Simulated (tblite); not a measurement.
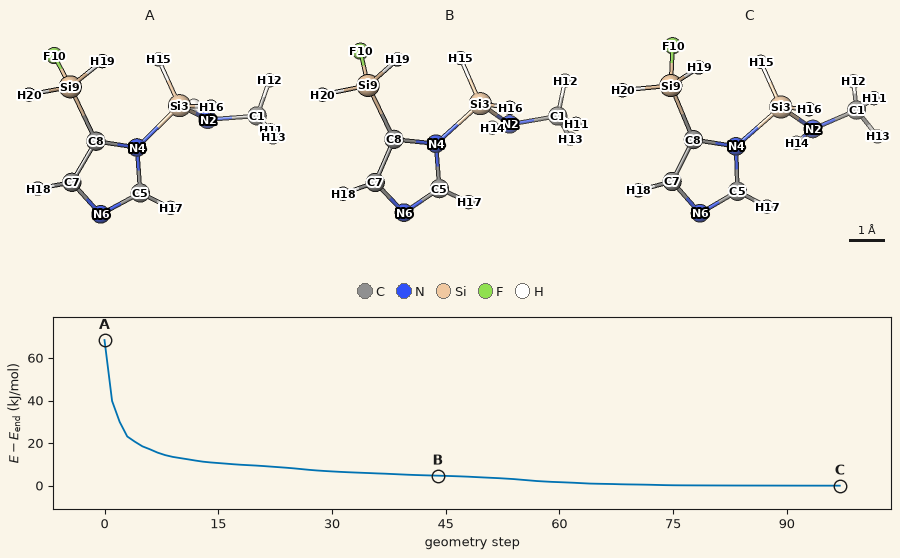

Frames of a relaxation of C4H10FN3Si2, marked on the history of the run. The picture is a ball-and-stick view, seen from a free direction.

Theory: GFN2-xTB geometry optimisation, gas phase in tblite. 

**What happens along the run?**

Over 97 geometry steps the energy falls by 68.4 kJ/mol. The atom that moves furthest after the best rigid fit is H14 (1.16 Å). Largest moves by element: H 1.16 Å, F 0.71 Å, N 0.47 Å, C 0.20 Å, Si 0.15 Å. Near-neighbour distances that change, for instance: C5–N6 1.368 → 1.301 Å, Si9–F10 1.678 → 1.617 Å, N2–Si3 1.766 → 1.712 Å, N4–C8 1.330 → 1.382 Å. Bond angles that change, for instance: C1–N2–Si3 113.5° → 122.5°, H19–Si9–H20 106.7° → 114.8°, F10–Si9–H19 110.7° → 103.5°. Among other motions, torsion angles change about N2–Si3 by about 45°. The run took 0.81 s on 1 thread of Arm Neoverse V2, with other jobs on the host. From step 0 to 44: H14 moves most (0.69 Å), energy −63.7 kJ/mol. From step 44 to 97: H11 moves most (0.75 Å), energy −4.70 kJ/mol.
